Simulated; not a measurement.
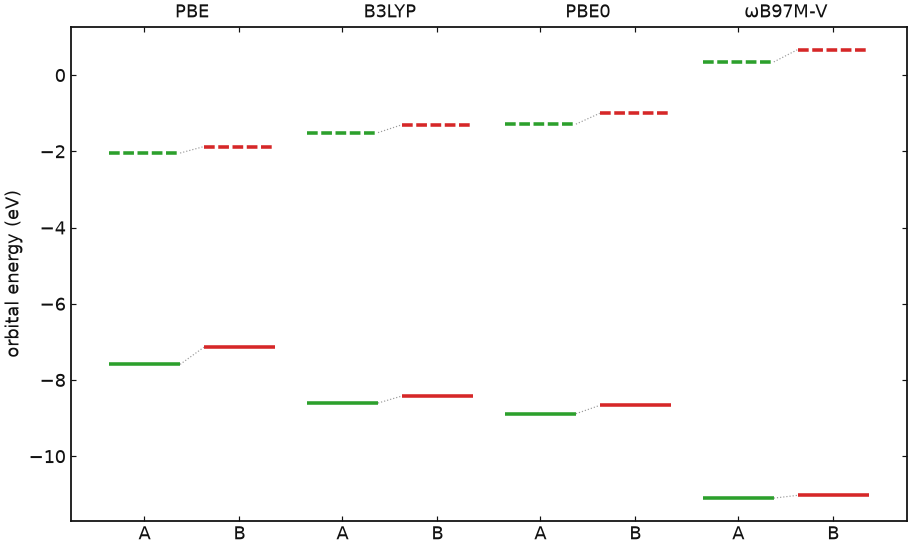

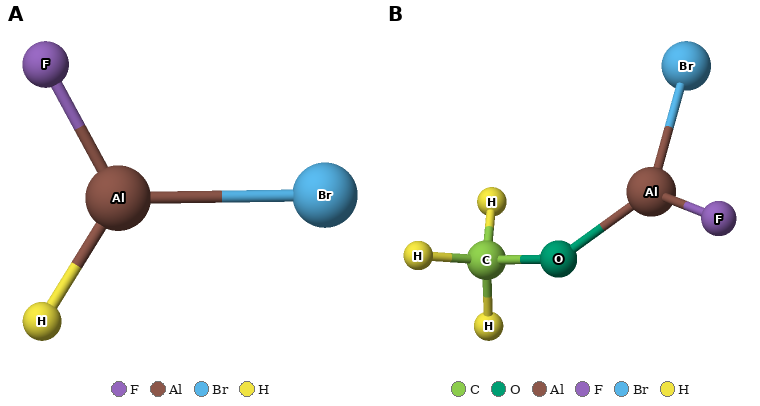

One change: A, AlHBrF (SMILES [F][AlH][Br]), becomes B, CH₃AlBrFO (SMILES C[O][Al]([F])[Br]). H on Al is replaced by CH₃O (bound through O). HOMO (solid) and LUMO (dashed) computed in def2-TZVPP at PBE0-D4/def2-TZVP geometries, both minima by their frequencies, gas phase. Empty levels above zero depend strongly on the basis.

> What does the change do to HOMO and LUMO?

PBE: the HOMO rises by 0.45 eV, the LUMO rises by 0.17 eV, and the separation goes from 5.55 to 5.27 eV. B3LYP: the HOMO rises by 0.18 eV, the LUMO rises by 0.21 eV, and the separation goes from 7.10 to 7.12 eV. PBE0: the HOMO rises by 0.22 eV, the LUMO rises by 0.28 eV, and the separation goes from 7.60 to 7.66 eV. ωB97M-V: the HOMO rises by 0.07 eV, the LUMO rises by 0.32 eV, and the separation goes from 11.44 to 11.69 eV.

> Do the functionals agree on the effect?

They agree on the direction for both levels; the HOMO shift lies between 0.07 and 0.45 eV and the LUMO shift between 0.17 and 0.32 eV, while the separations themselves differ by up to 6.4 eV between functionals.

Caveats: one conformer of each flexible molecule.
